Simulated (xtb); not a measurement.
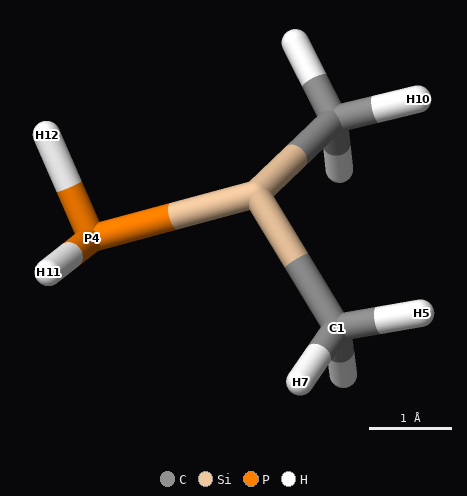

*The structure as given in the input (stick view, seen at a tilt; atoms are numbered from 1 in the order of the input).*

Bond lengths as drawn: C–H 1.09 to 1.10 Å, C–Si 1.94 Å, H–P 1.40 Å and P–Si 2.24 Å.

# Calculation of the molecule and its ions, with input and output: C2H8PSi (part 1 of 2)

C2H8PSi, multiplicity 2, computed with GFN1-xTB (xtb 6.7.1).

The geometry was optimised with GFN1-xTB.

**The program's output**
```
* xtb version 6.7.1
   ID    Z sym.   atoms
    1    6 C      1, 3
    2   14 Si     2
    3   15 P      4
    4    1 H      5-12

           -------------------------------------------------
          |                Calculation Setup                |
           -------------------------------------------------

          program call               : xtb input.xyz --vipea --acc 0.001 --input detailed.inp --gfn1
          coordinate file            : input.xyz
          omp threads                :                     1

########################################################################
[WARNING] Please study the warnings concerning your input carefully
-1- prog_main_parseArguments: The use of '--gfn1' is discouraged, please use '--gfn 1' next time
########################################################################

           -------------------------------------------------
          |                 G F N 1 - x T B                 |
           -------------------------------------------------

      * Hamiltonian:
        H0-scaling (s, p, d)           1.850000    2.250000    2.000000
        zeta-weighting                 0.000000
      * Dispersion:
        s8                             2.400000
        a1                             0.630000
        a2                             5.000000
        s9                             0.000000
      * Repulsion:
        kExp                           1.500000
        rExp                           1.000000
      * Coulomb:
        alpha                          2.000000
        third order                    atomic
        anisotropic                    false
      * Halogen bond correction:
        rad-scale                      1.300000
        damping                        0.440000

          ...................................................
          :                      SETUP                      :
          :.................................................:
          :  # basis functions                  44          :
          :  # atomic orbitals                  42          :
          :  # shells                           26          :
          :  # electrons                        25          :
          :  # halogen bonds                     0          :
          :  max. iterations                   250          :
          :  Hamiltonian                  GFN1-xTB          :
          :  restarted?                      false          :
          :  GBSA solvation                  false          :
          :  PC potential                    false          :
          :  electronic temp.          300.0000000     K    :
          :  accuracy                    0.0010000          :
          :  -> integral cutoff          0.5500000E+02      :
          :  -> integral neglect         0.1000000E-10      :
          :  -> SCF convergence          0.1000000E-08 Eh   :
          :  -> wf. convergence          0.2000000E-07 e    :
          :  Broyden damping             0.4000000          :
          :  net charge                          0          :
          :  unpaired electrons                  1          :
          ...................................................

 iter      E             dE          RMSdq      gap      omega  full diag
   1    -13.0257793 -0.130258E+02  0.670E+00    3.38       0.0  T
   2    -13.0448251 -0.190458E-01  0.434E+00    2.47       1.0  T
   3    -12.9497760  0.950491E-01  0.296E+00    3.28       1.0  T
   4    -13.0959016 -0.146126E+00  0.263E-01    3.20       1.0  T
   5    -13.0963857 -0.484050E-03  0.460E-02    3.24       1.0  T
   6    -13.0964021 -0.164352E-04  0.171E-02    3.24       1.7  T
   7    -13.0964024 -0.246369E-06  0.796E-03    3.24       3.6  T
   8    -13.0964028 -0.398521E-06  0.138E-03    3.24      20.9  T
   9    -13.0964028 -0.218089E-07  0.201E-04    3.24     144.0  T
  10    -13.0964028 -0.323276E-09  0.487E-05    3.24     592.9  T
  11    -13.0964028 -0.196589E-10  0.573E-06    3.24    5040.5  T
  12    -13.0964028 -0.373035E-13  0.172E-06    3.24   16831.0  T
  13    -13.0964028 -0.195399E-13  0.229E-07    3.24  100000.0  T
  14    -13.0964028  0.177636E-13  0.113E-08    3.24  100000.0  T
  15    -13.0964028 -0.284217E-13  0.102E-09    3.24  100000.0  T

   *** convergence criteria satisfied after 15 iterations ***

         #    Occupation            Energy/Eh            Energy/eV
      -------------------------------------------------------------
         1        2.0000           -0.7298994             -19.8616
       ...           ...                  ...                  ...
         7        2.0000           -0.5011841             -13.6379
         8        2.0000           -0.4954224             -13.4811
         9        2.0000           -0.4899396             -13.3319
        10        2.0000           -0.4566490             -12.4261
        11        2.0000           -0.4255029             -11.5785
        12        2.0000           -0.4013704             -10.9218
        13        1.0000           -0.3119087              -8.4875 (HOMO)
        14                         -0.1926947              -5.2435 (LUMO)
        15                         -0.1752907              -4.7699
        16                         -0.1629472              -4.4340
        17                         -0.1272400              -3.4624
        18                         -0.1204707              -3.2782
       ...                                ...                  ...
        42                          1.2437659              33.8446
      -------------------------------------------------------------
                  HL-Gap            0.1192140 Eh            3.2440 eV
             Fermi-level           -0.3044706 Eh           -8.2851 eV

 SCC (total)                   0 d,  0 h,  0 min,  0.017 sec
 SCC setup                      ...        0 min,  0.000 sec (  0.589%)
 Dispersion                     ...        0 min,  0.000 sec (  0.574%)
 classical contributions        ...        0 min,  0.000 sec (  0.098%)
 integral evaluation            ...        0 min,  0.004 sec ( 22.156%)
 iterations                     ...        0 min,  0.006 sec ( 32.914%)
 molecular gradient             ...        0 min,  0.007 sec ( 42.209%)
 printout                       ...        0 min,  0.000 sec (  1.395%)

         :::::::::::::::::::::::::::::::::::::::::::::::::::::
         ::                     SUMMARY                     ::
         :::::::::::::::::::::::::::::::::::::::::::::::::::::
         :: total energy             -12.960405766934 Eh    ::
         :: gradient norm              0.000047550561 Eh/a0 ::
         :: HOMO-LUMO gap              3.243978985294 eV    ::
         ::.................................................::
         :: SCC energy               -13.096402779289 Eh    ::
         :: -> electrostatic           0.001949814963 Eh    ::
         :: repulsion energy           0.140584987743 Eh    ::
         :: dispersion energy         -0.004587975388 Eh    ::
         :: halogen bond corr.         0.000000000000 Eh    ::
         :: add. restraining           0.000000000000 Eh    ::
         :: total charge               0.000000000000 e     ::
         :::::::::::::::::::::::::::::::::::::::::::::::::::::

           -------------------------------------------------
          |        vertical delta SCC IP calculation        |
           -------------------------------------------------

 iter      E             dE          RMSdq      gap      omega  full diag
   1    -12.6532412 -0.126532E+02  0.165E+00    2.43       0.0  T
   2    -12.6821142 -0.288730E-01  0.110E+00    2.36       1.0  T
   3    -12.6828809 -0.766756E-03  0.681E-01    2.34       1.0  T
   4    -12.6802617  0.261921E-02  0.433E-01    2.45       1.0  T
   5    -12.6826744 -0.241271E-02  0.202E-01    2.31       1.0  T
   6    -12.6837367 -0.106227E-02  0.418E-02    2.37       1.0  T
   7    -12.6837585 -0.218007E-04  0.249E-02    2.36       1.2  T
   8    -12.6837744 -0.158560E-04  0.369E-03    2.36       7.8  T
   9    -12.6837746 -0.240493E-06  0.223E-04    2.36     129.2  T
  10    -12.6837746 -0.407500E-09  0.307E-05    2.36     941.3  T
  11    -12.6837746 -0.640910E-11  0.476E-06    2.36    6060.1  T
  12    -12.6837746 -0.408562E-12  0.248E-06    2.36   11619.9  T
  13    -12.6837746 -0.156319E-12  0.786E-07    2.36   36748.8  T
  14    -12.6837746 -0.319744E-13  0.969E-08    2.36  100000.0  T
  15    -12.6837746 -0.106581E-13  0.354E-09    2.36  100000.0  T
     SCC iter.                  ...        0 min,  0.006 sec
     gradient                   ...        0 min,  0.008 sec
------------------------------------------------------------------------
empirical IP shift (eV):    4.8455
delta SCC IP (eV):    6.3827
------------------------------------------------------------------------
           -------------------------------------------------
          |        vertical delta SCC EA calculation        |
           -------------------------------------------------

 iter      E             dE          RMSdq      gap      omega  full diag
   1    -13.2619056 -0.132619E+02  0.321E+00    3.18       0.0  T
   2    -13.3106449 -0.487393E-01  0.217E+00    3.22       1.0  T
   3    -13.3225471 -0.119022E-01  0.160E+00    3.36       1.0  T
   4    -13.3513776 -0.288305E-01  0.144E+00    3.77       1.0  T
   5    -13.3533551 -0.197754E-02  0.143E+00    3.79       1.0  T
   6    -18.1066549 -0.475330E+01  0.784E+00    3.20       1.0  T
   7    -13.3507210  0.475593E+01  0.236E+00    3.60       1.0  T
   8    -13.3635140 -0.127929E-01  0.426E+00    3.41       1.0  T
   9    -13.3363773  0.271367E-01  0.208E+00    3.58       1.0  T
  10    -13.3463117 -0.993447E-02  0.126E+00    3.72       1.0  T
  11    -13.3941498 -0.478380E-01  0.156E+00    3.96       1.0  T
  12    -13.3381470  0.560028E-01  0.164E+00    3.61       1.0  T
  13    -13.3379951  0.151924E-03  0.307E+00    3.52       1.0  T
  14    -13.4070039 -0.690089E-01  0.522E+00    3.34       1.0  T
  15    -13.7679577 -0.360954E+00  0.773E+00    3.05       1.0  T
  16    -13.7861663 -0.182085E-01  0.780E+00    3.05       1.0  T
  17    -14.4367028 -0.650536E+00  0.968E+00    2.86       1.0  T
  18    -14.5462697 -0.109567E+00  0.991E+00    2.84       1.0  T
  19    -16.7645583 -0.221829E+01  0.129E+01    2.68       1.0  T
  20    -14.3869156  0.237764E+01  0.959E+00    2.86       1.0  T
  21    -18.4809915 -0.409408E+01  0.143E+01    2.65       1.0  T
  22    -15.1584355  0.332256E+01  0.110E+01    2.75       1.0  T
  23    -16.0458839 -0.887448E+00  0.121E+01    2.70       1.0  T
  24    -15.5875654  0.458318E+00  0.116E+01    2.72       1.0  T
  25    -15.8576290 -0.270064E+00  0.119E+01    2.70       1.0  T
  26    -14.7523079  0.110532E+01  0.103E+01    2.79       1.0  T
  27    -14.2365338  0.515774E+00  0.916E+00    2.87       1.0  T
  28    -13.6188967  0.617637E+00  0.694E+00    3.08       1.0  T
  29    -13.4012027  0.217694E+00  0.508E+00    3.28       1.0  T
  30    -13.3475799  0.536228E-01  0.382E+00    3.41       1.0  T
  31    -13.3358562  0.117237E-01  0.289E+00    3.49       1.0  T
  32    -13.3359359 -0.797104E-04  0.220E+00    3.55       1.0  T
  33    -13.3386185 -0.268262E-02  0.187E+00    3.58       1.0  T
  34    -13.3405799 -0.196136E-02  0.176E+00    3.60       1.0  T
  35    -13.3419122 -0.133227E-02  0.170E+00    3.62       1.0  T
  36    -13.3418476  0.645388E-04  0.171E+00    3.62       1.0  T
  37    -13.3404705  0.137712E-02  0.176E+00    3.60       1.0  T
  38    -13.3388360  0.163454E-02  0.185E+00    3.59       1.0  T
  39    -13.3376375  0.119848E-02  0.195E+00    3.57       1.0  T
  40    -13.3370328  0.604708E-03  0.200E+00    3.57       1.0  T
  41    -13.3370113  0.215059E-04  0.201E+00    3.57       1.0  T
  42    -13.3377014 -0.690095E-03  0.193E+00    3.58       1.0  T
  43    -13.3396276 -0.192619E-02  0.176E+00    3.60       1.0  T
  44    -13.3438737 -0.424611E-02  0.152E+00    3.65       1.0  T
  45    -13.3528279 -0.895423E-02  0.135E+00    3.73       1.0  T
  46    -13.3735342 -0.207063E-01  0.140E+00    3.83       1.0  T
  47    -13.4237620 -0.502277E-01  0.172E+00    3.93       1.0  T
  48    -13.5135448 -0.897828E-01  0.220E+00    3.99       1.0  T
  49    -13.6272002 -0.113655E+00  0.264E+00    3.99       1.0  T
  50    -13.7380300 -0.110830E+00  0.298E+00    3.97       1.0  T
  51    -13.8238736 -0.858436E-01  0.321E+00    3.96       1.0  T
  52    -13.8602779 -0.364042E-01  0.330E+00    3.95       1.0  T
  53    -13.8268134  0.334645E-01  0.322E+00    3.95       1.0  T
  54    -13.7471456  0.796678E-01  0.301E+00    3.97       1.0  T
  55    -13.7037686  0.433770E-01  0.288E+00    3.97       1.0  T
  56    -13.7591491 -0.553805E-01  0.304E+00    3.96       1.0  T
  57    -13.7335476  0.256015E-01  0.297E+00    3.97       1.0  T
  58    -13.7506313 -0.170837E-01  0.302E+00    3.96       1.0  T
  59    -13.8398898 -0.892585E-01  0.325E+00    3.94       1.0  T
  60    -13.9328177 -0.929280E-01  0.347E+00    3.91       1.0  T
  61    -14.0137205 -0.809027E-01  0.364E+00    3.89       1.0  T
  62    -14.0670315 -0.533110E-01  0.375E+00    3.88       1.0  T
  63    -14.0736862 -0.665473E-02  0.376E+00    3.88       1.0  T
  64    -14.0204248  0.532614E-01  0.366E+00    3.89       1.0  T
  65    -13.9242739  0.961510E-01  0.345E+00    3.91       1.0  T
  66    -13.8389866  0.852872E-01  0.325E+00    3.93       1.0  T
  67    -13.8004437  0.385429E-01  0.315E+00    3.94       1.0  T
  68    -13.7881328  0.123109E-01  0.312E+00    3.94       1.0  T
  69    -13.7942659 -0.613308E-02  0.314E+00    3.94       1.0  T
  70    -13.7897142  0.455170E-02  0.313E+00    3.94       1.0  T
  71    -13.7570841  0.326301E-01  0.304E+00    3.95       1.0  T
  72    -13.7066780  0.504061E-01  0.289E+00    3.96       1.0  T
  73    -13.6541231  0.525549E-01  0.273E+00    3.97       1.0  T
```

Cost: the xtb run behind this (12 atoms in its input) took 0.24 s of wall time on one thread of Intel Xeon at 2.7 GHz. Command: `xtb input.xyz --vipea --acc 0.001 --input detailed.inp --gfn1 > run.log`. The host was shared with other jobs, which can slow a run.
